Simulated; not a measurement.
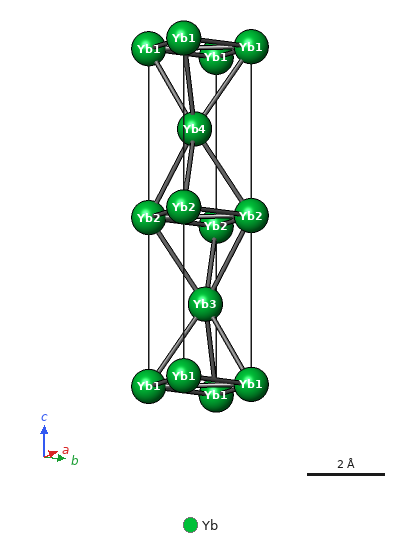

**Figure 1.** The structure as given in the input (ball-and-stick view of the cell of the calculation, seen at an oblique angle; atoms are numbered from 1 in the order of the input). Near neighbours in the crystal (not all of them lie inside the picture): Yb has 12 Yb at 2.72 Å.

**Single-point calculation, with input and output: Yb**

Yb (P6₃/mmc, 4 atoms in the cell), computed with DFT, PBE, plane waves, PAW, no spin polarisation.

Figures and captions count atoms from 1; the log counts them from 0 in places.

The input:
```yaml
crystal:
  lattice:
    - [2.7230696581, 0.0, 0.0]
    - [-1.361534829, 2.3582475002, 0.0]
    - [0.0, 0.0, 8.8731167603]
  atoms:
    - { symbol: Yb, position: [0.0, 0.0, 0.0] }
    - { symbol: Yb, position: [0.0, 0.0, 0.5] }
    - { symbol: Yb, position: [0.3333333333, 0.6666666667, 0.25] }
    - { symbol: Yb, position: [0.6666666667, 0.3333333333, 0.75] }
kpoints:
  mp_grid: { grid: [11, 11, 3] }
scf:
  occupations: { method: fermi_dirac, width: 0.08 }
hamiltonian:
  xc: pbe
  pseudopotentials: { kind: paw, core: large }
output:
  forces: true
  stress: true
  eigenvalues: true
  write_density: true
  write_potential: true
  elf: true
  volumetric_format: npy
accuracy: medium
```

Machine: 2 threads of Arm Neoverse V1, 24 GiB of memory available, shared host.

Launch command:
```bash
dft run input.yaml --threads 2 --pin off --max-ram 6144MiB --backend cpu --events-out ev --progress --plain --runs-dir out
```

The program's output:
```
Warning: of Yb the run reads no dataset of the core that `hamiltonian.pseudopotentials.core` asks for: this build lists none beside the file that it uses, or the input names that file
Engine: dft, aarch64-unknown-linux-gnu
Pseudopotentials: kind: paw
Pseudopotential: Yb, paw, valence charge 24, recommended cutoff 420 eV (normal), Yb.paw
Functional definition: PBE
  parameter kappa = 0.804
  parameter beta = 0.06672455060314922
  exchange = pbe_x(kappa = kappa, mu = beta*pi^2/3)
  correlation = pbe_c(beta = beta)
Crystal: 4 atoms, lattice volume = 56.980 Å³
Basis set: ecut = 420 eV, 1103 PW (Γ), exchange–correlation on 40×40×120 points (8 copies of the dense FFT grid, shifted against one another)
Bands: 58, of which v1, the nominal top of the filled ones, is band 48 counted from 1 (47 counted from 0)
Symmetry: 24 space group operations
Space group: P63/mmc (ITA 194), of the structure as read, at distance tolerance 3.8e-5 Å
k-points: 32 of 363
Non-local potential: Yb, projectors of the file, l = 0: 3, l = 1: 2, l = 2: 2, l = 3: 3
PAW form: soft (Blöchl's): semilocal exchange-correlation on the pseudo side does not see the compensation charge
PAW one-centre angular grid: Yb, 590 points (default); XC on 64 Gauss nodes
Initial density: superposition of atomic densities (neutral atoms: chi_scale 0, normalization atom), corrected by the library's trained network
Initial wavefunctions: pseudopotential atomic-orbital guess
Functional: x = pbe(κ = 0.804, μ = 0.2195149727645171), c = pbe(β = 0.06672455060314922)
SCF iter   1: F=—  HF=-55168.867540 eV  |F-HF|=—  |Δ(HF+E_count)|=         —  Δρ=1.87e-2  dr2=1.63e-1  ethr=1.77e-3  ⟨swp⟩=9.6  Hψ=9625  notcnv=0  defer=8
preconditioner: auto → Kerker (q_TF=auto, 2.976 Å⁻¹)  [metal: Δε(μ)=0.023 eV  Ē_g=10.682 eV  σ=0.080 eV  W_gap=0.07  n_scr=26 (ndim 8)  ℏωp=46.1 eV  f_vac=0.000  D(μ)=4.26/eV (n_scr^D=52)]
SCF iter   2: F=—  HF=-55168.850260 eV  |F-HF|=—  |Δ(HF+E_count)|=   1.73e-2  Δρ=6.46e-3  dr2=1.93e-2  ethr=1.70e-4  ⟨swp⟩=3.7  Hψ=5121  notcnv=0  defer=50
SCF iter   3: F=—  HF=-55168.852529 eV  |F-HF|=—  |Δ(HF+E_count)|=   2.27e-3  Δρ=1.73e-3  dr2=1.36e-3  ethr=2.01e-5  ⟨swp⟩=3.2  Hψ=4046  notcnv=0  defer=50
SCF iter   4: F=—  HF=-55168.852279 eV  |F-HF|=—  |Δ(HF+E_count)|=   2.50e-4  Δρ=1.12e-3  dr2=6.18e-4  ethr=1.41e-6  ⟨swp⟩=4.0  Hψ=5107  notcnv=0  defer=50
SCF iter   5: F=—  HF=-55168.852231 eV  |F-HF|=—  |Δ(HF+E_count)|=   4.77e-5  Δρ=4.16e-4  dr2=8.80e-5  ethr=6.43e-7  ⟨swp⟩=2.9  Hψ=3676  notcnv=0  defer=50
SCF iter   6: F=—  HF=-55168.852181 eV  |F-HF|=—  |Δ(HF+E_count)|=   4.95e-5  Δρ=1.00e-4  dr2=4.91e-6  ethr=9.17e-8  ⟨swp⟩=3.2  Hψ=4345  notcnv=0  defer=50
SCF iter   7: F=—  HF=-55168.852182 eV  |F-HF|=—  |Δ(HF+E_count)|=   2.33e-7  Δρ=4.23e-5  dr2=8.62e-7  ethr=5.12e-9  ⟨swp⟩=4.0  Hψ=5118  notcnv=0  defer=50
SCF iter   8: F=—  HF=-55168.852181 eV  |F-HF|=—  |Δ(HF+E_count)|=   1.45e-7  Δρ=1.24e-5  dr2=6.79e-8  ethr=1.00e-12  ⟨swp⟩=10.7  Hψ=40386  notcnv=0
SCF iter   9: F=-55168.852181 eV  HF=-55168.852181 eV  |F-HF|=4.58e-9  |Δ(HF+E_count)|=   3.02e-8  Δρ=2.28e-6  dr2=2.54e-9  ethr=7.07e-11  ⟨swp⟩=16.7  Hψ=24053  notcnv=0
SCF 1 converged in 9 iterations: F = -55168.852181 eV  dr2 = 2.54e-9
  greatest PAW one-centre occupation: 0.997 electrons in one spin orbital (limit 2), on the Yb atom at site 3 (counted from 0), in its partial waves of l = 0
SCF converged after 9 iterations
Free energy (F): -55168.852181 eV
Harris-Foulkes:  -55168.852181 eV  (|F-HF|=4.58e-9)
Internal energy: -55168.757643 eV  (E = F + TS)
E sigma→0 (E₀):  -55168.804912 eV
Entropy (-TS):   -0.094538 eV (-23.635 meV/atom)
Fermi energy:    28.561820 eV
--- Per-component energies (eV) ---
  E_band       = 1679.830992
  E_kinetic    = 1555.225079
  E_local      = -16344.104211  (includes V_loc(G=0)·N_el)
  E_nonlocal   = 2097.617267
  E_hartree    = 7357.254341
  E_xc         = -704.672954
  E_vxc        = -882.567671  (∫ρ·V_xc dr)
  E_paw        = -29365.843189  (= ΣΔE_a)
  E_vpaw       = 539.150966  (= ΣTr[D̂ρ^β])
  E_aug_tail   = 0.000011  (compensation charges beyond the density's cutoff)
  E_ewald      = -19764.233988
  E_smearing   = -0.094538  (= −TS)
  E_closure    = 0.000000  (closes the sum)
  Σ components = -55168.852181   (vs F -55168.852181, Δ=0.00e0)
--- Forces (eV/Å), atoms counted from 1 ---
  atom   1  Yb     0.00000000     0.00000000     0.00000000
  atom   2  Yb    -0.00000000    -0.00000000     0.00000000
  atom   3  Yb    -0.00000000     0.00000000     0.00000000
  atom   4  Yb     0.00000000    -0.00000000     0.00000000
  max |Σ_I F_I| component: 2.78e-17 eV/Å
--- Stress (GPa, compression-positive) ---
       89.841741       0.000000       0.000000
        0.000000      89.841741       0.000000
        0.000000       0.000000      89.789237
  P = ⅓ Tr σ = 89.8242 GPa (898.242 kbar)
--- Band table (eV; the first three rows and the last of 32) ---
  k-point 0: bands = ["-23.5805", "-23.2309", "-23.2258", "-22.8519", "1.9677", "4.0022", "4.0026", "5.9798", "5.9798", "6.2488", "6.2488", "6.2620", "6.2620", "6.5446", "6.5446", "6.5679", "22.9316", "25.3436", "25.5234", "25.5873", "26.8814", "26.8999", "27.1068", "27.1258", "27.2426", "27.2791", "27.3708", "27.3708", "27.3841", "27.3841", "27.4742", "27.4742", "27.4748", "27.5006", "27.5006", "27.6447", "27.6447", "27.6471", "27.6471", "27.6563", "27.8848", "27.8848", "27.9259", "27.9259", "27.9450", "27.9524", "27.9582", "27.9656", "31.5273", "31.5307", "31.5307", "31.5328", "31.7720", "31.7720", "32.1020", "32.7597", "32.7597", "33.1382"]
  k-point 1: bands = ["-23.5346", "-23.4072", "-23.0434", "-22.9039", "2.2213", "2.9410", "5.1889", "6.0160", "6.0160", "6.1159", "6.1159", "6.1735", "6.3983", "6.3983", "6.5050", "6.5050", "23.4485", "24.6514", "25.4320", "25.6141", "26.8802", "26.9290", "26.9701", "27.0696", "27.2871", "27.3340", "27.3852", "27.3852", "27.3969", "27.3969", "27.4411", "27.4411", "27.4568", "27.4568", "27.5913", "27.6510", "27.7064", "27.7064", "27.7149", "27.7149", "27.8455", "27.8455", "27.8730", "27.8730", "27.9463", "27.9496", "27.9610", "27.9643", "31.3761", "31.7219", "31.7219", "31.8314", "31.9232", "31.9232", "32.5250", "32.5250", "32.7991", "32.7991"]
  k-point 2: bands = ["-23.5324", "-23.1938", "-23.1888", "-22.8276", "2.0744", "3.9757", "3.9760", "5.6475", "5.8785", "6.0014", "6.0055", "6.1788", "6.1926", "6.2090", "6.5093", "6.5252", "23.4790", "25.7953", "25.9759", "26.0587", "26.8462", "26.8574", "27.0968", "27.1290", "27.1843", "27.2151", "27.3553", "27.3732", "27.3875", "27.3949", "27.4756", "27.4784", "27.4909", "27.5147", "27.5729", "27.6233", "27.6381", "27.6740", "27.6758", "27.6871", "27.8713", "27.8801", "27.8880", "27.8893", "27.8897", "27.8943", "27.9007", "27.9379", "30.6738", "31.1113", "31.2813", "31.3528", "31.8061", "32.0128", "32.1819", "32.9213", "33.2632", "33.3475"]
  k-point 31: bands = ["-22.7180", "-22.7039", "-22.6658", "-22.6521", "2.7845", "2.8375", "3.0812", "3.2213", "3.6660", "3.7507", "4.0501", "4.3184", "5.0178", "5.3538", "5.5048", "5.6312", "25.8697", "25.9396", "26.8989", "27.0058", "27.1313", "27.2050", "27.2582", "27.2694", "27.2910", "27.3202", "27.3918", "27.4237", "27.4746", "27.4788", "27.5091", "27.5241", "27.5517", "27.6146", "27.6464", "27.6595", "27.7047", "27.7287", "27.7608", "27.7641", "27.8040", "27.8062", "27.8167", "27.8230", "28.1657", "28.2510", "28.8921", "28.9169", "29.3093", "29.5519", "29.7093", "30.1359", "31.8377", "32.0459", "32.2869", "32.8626", "34.4436", "34.7653"]
```

File rho_z.tsv:
```
# z_ang	rho[e/angstrom^3]
# format = dft-planar-average/11
# lattice	2.723069658	-0.000000000	0.000000000
# lattice	-1.361534829	2.358247500	0.000000000
# lattice	0.000000000	0.000000000	8.873116760
# sites	4
# site	70	0.000000000	0.000000000	0.000000000
# site	70	0.000000000	0.000000000	4.436558380
# site	70	0.000000000	1.572165000	2.218279190
# site	70	1.361534829	0.786082500	6.654837570
0.000000	4.157011e0
0.147885	3.748442e0
0.295771	2.773083e0
0.443656	1.739632e0
0.591541	9.953783e-1
0.739426	5.842685e-1
0.887312	3.944217e-1
1.035197	3.224553e-1
1.183082	3.222970e-1
1.330968	3.939249e-1
1.478853	5.834105e-1
1.626738	9.942213e-1
1.774623	1.738549e0
1.922509	2.773052e0
2.070394	3.750312e0
2.218279	4.159926e0
2.366164	3.750312e0
2.514050	2.773052e0
2.661935	1.738549e0
2.809820	9.942213e-1
2.957706	5.834105e-1
3.105591	3.939249e-1
3.253476	3.222970e-1
3.401361	3.224553e-1
3.549247	3.944217e-1
3.697132	5.842685e-1
3.845017	9.953783e-1
3.992903	1.739632e0
4.140788	2.773083e0
4.288673	3.748442e0
4.436558	4.157011e0
4.584444	3.748442e0
4.732329	2.773083e0
4.880214	1.739632e0
5.028099	9.953783e-1
5.175985	5.842685e-1
5.323870	3.944217e-1
5.471755	3.224553e-1
5.619641	3.222970e-1
5.767526	3.939249e-1
5.915411	5.834105e-1
6.063296	9.942213e-1
6.211182	1.738549e0
6.359067	2.773052e0
6.506952	3.750312e0
6.654838	4.159926e0
6.802723	3.750312e0
6.950608	2.773052e0
7.098493	1.738549e0
7.246379	9.942213e-1
7.394264	5.834105e-1
7.542149	3.939249e-1
7.690035	3.222970e-1
7.837920	3.224553e-1
7.985805	3.944217e-1
8.133690	5.842685e-1
8.281576	9.953783e-1
8.429461	1.739632e0
8.577346	2.773083e0
8.725231	3.748442e0
```

File v_z.tsv:
```
# z_ang	v_es[eV]	v_tot[eV]
# format = dft-planar-average/11
# xc	pbe
# density_cutoff_ev	1680
# datasets	Yb=:simpson_from_first_knot:soft
# lattice	2.723069658	-0.000000000	0.000000000
# lattice	-1.361534829	2.358247500	0.000000000
# lattice	0.000000000	0.000000000	8.873116760
# sites	4
# site	70	0.000000000	0.000000000	0.000000000
# site	70	0.000000000	0.000000000	4.436558380
# site	70	0.000000000	1.572165000	2.218279190
# site	70	1.361534829	0.786082500	6.654837570
0.000000	4.850643e0	-1.111031e1
0.147885	5.716652e0	-1.005865e1
0.295771	8.110955e0	-7.124482e0
0.443656	1.151650e1	-2.862324e0
0.591541	1.529667e1	1.986008e0
0.739426	1.893906e1	6.723595e0
0.887312	2.195668e1	1.062870e1
1.035197	2.376249e1	1.298695e1
1.183082	2.376164e1	1.299215e1
1.330968	2.195476e1	1.063614e1
1.478853	1.893806e1	6.729573e0
1.626738	1.529996e1	1.992192e0
1.774623	1.152854e1	-2.854421e0
1.922509	8.135696e0	-7.110038e0
2.070394	5.753904e0	-1.003657e1
2.218279	4.893293e0	-1.108414e1
2.366164	5.753904e0	-1.003657e1
2.514050	8.135696e0	-7.110038e0
2.661935	1.152854e1	-2.854421e0
2.809820	1.529996e1	1.992192e0
2.957706	1.893806e1	6.729573e0
3.105591	2.195476e1	1.063614e1
3.253476	2.376164e1	1.299215e1
3.401361	2.376249e1	1.298695e1
3.549247	2.195668e1	1.062870e1
3.697132	1.893906e1	6.723595e0
3.845017	1.529667e1	1.986008e0
3.992903	1.151650e1	-2.862324e0
4.140788	8.110955e0	-7.124482e0
4.288673	5.716652e0	-1.005865e1
4.436558	4.850643e0	-1.111031e1
4.584444	5.716652e0	-1.005865e1
4.732329	8.110955e0	-7.124482e0
4.880214	1.151650e1	-2.862324e0
5.028099	1.529667e1	1.986008e0
5.175985	1.893906e1	6.723595e0
5.323870	2.195668e1	1.062870e1
5.471755	2.376249e1	1.298695e1
5.619641	2.376164e1	1.299215e1
5.767526	2.195476e1	1.063614e1
5.915411	1.893806e1	6.729573e0
6.063296	1.529996e1	1.992192e0
6.211182	1.152854e1	-2.854421e0
6.359067	8.135696e0	-7.110038e0
6.506952	5.753904e0	-1.003657e1
6.654838	4.893293e0	-1.108414e1
6.802723	5.753904e0	-1.003657e1
6.950608	8.135696e0	-7.110038e0
7.098493	1.152854e1	-2.854421e0
7.246379	1.529996e1	1.992192e0
7.394264	1.893806e1	6.729573e0
7.542149	2.195476e1	1.063614e1
7.690035	2.376164e1	1.299215e1
7.837920	2.376249e1	1.298695e1
7.985805	2.195668e1	1.062870e1
8.133690	1.893906e1	6.723595e0
8.281576	1.529667e1	1.986008e0
8.429461	1.151650e1	-2.862324e0
8.577346	8.110955e0	-7.124482e0
8.725231	5.716652e0	-1.005865e1
```

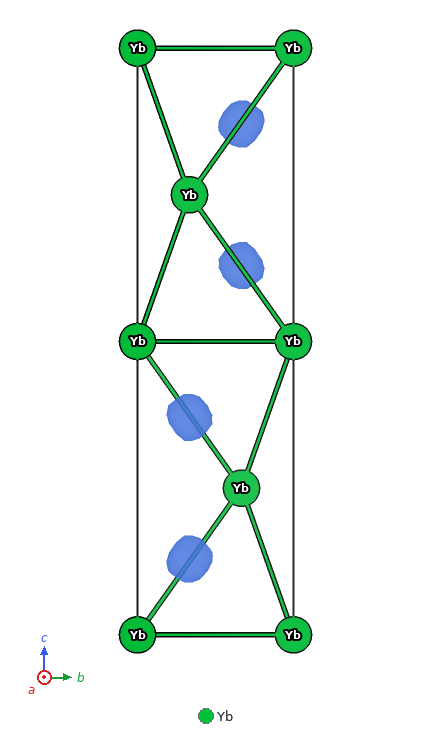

**Figure 2.** Isosurface of the electron localisation function at 0.45 (blue), seen along the a axis. Core shells and regions of very low density are left out. Sticks mark near contacts. The outline is the cell set on symmetry axes. Along the contacts the grid gives the following. Yb–Yb (2.72 Å): the ELF is about 0.10 at the midpoint; no localised pair between them. In a PAW calculation such maps are meaningful between the atoms, not at the nuclei.

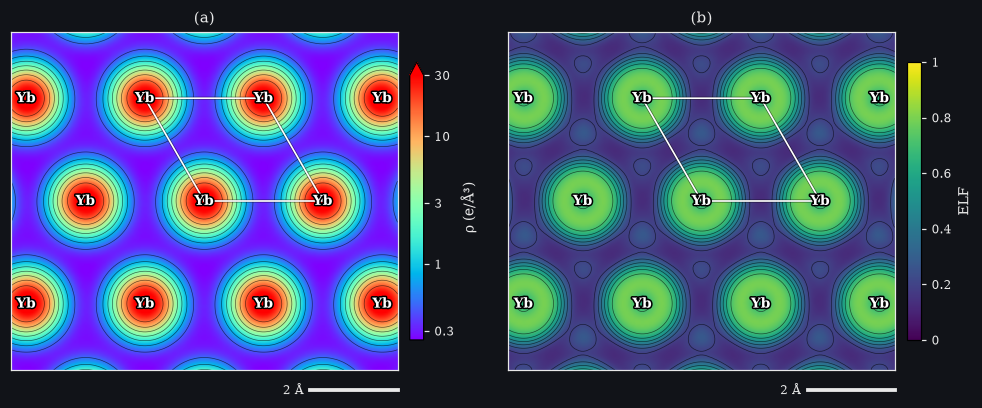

**Figure 3.** (a) valence electron density; (b) electron localisation function on the (001) plane of the conventional cell. The plane passes through Yb nuclei. Yb–Yb (2.72 Å): the density is about 0.31 e/Å³ at the midpoint; the ELF is about 0.15 at the midpoint; no localised pair between them. Away from the nuclei the density in this plane falls to 0.25 e/Å³ at its lowest. The strong features right at Yb lie inside the PAW spheres (semicore, d or f shells) and say nothing about bonding.

Key numbers:

```json
{"quantity": "outcome", "value": "converged"}
{"quantity": "space group (tolerance 0.01 Å)", "value": "P6₃/mmc (194)"}
{"quantity": "electrons treated", "value": "96"}
{"quantity": "free energy", "value": "−55168.8522 eV"}
{"quantity": "Fermi energy", "value": "28.562 eV"}
{"quantity": "pressure", "value": "89.82 GPa"}
{"quantity": "largest force (length of the vector)", "value": "under 0.001 eV/Å"}
{"quantity": "wall time", "value": "9 s (CPU time 18 s)"}
{"quantity": "peak memory", "value": "0.39 GiB"}
```

Notes:

Settings chosen away from the usual ones: accuracy = "medium". The cell is under a pressure of 90 GPa at this level, so it is not at its equilibrium volume.
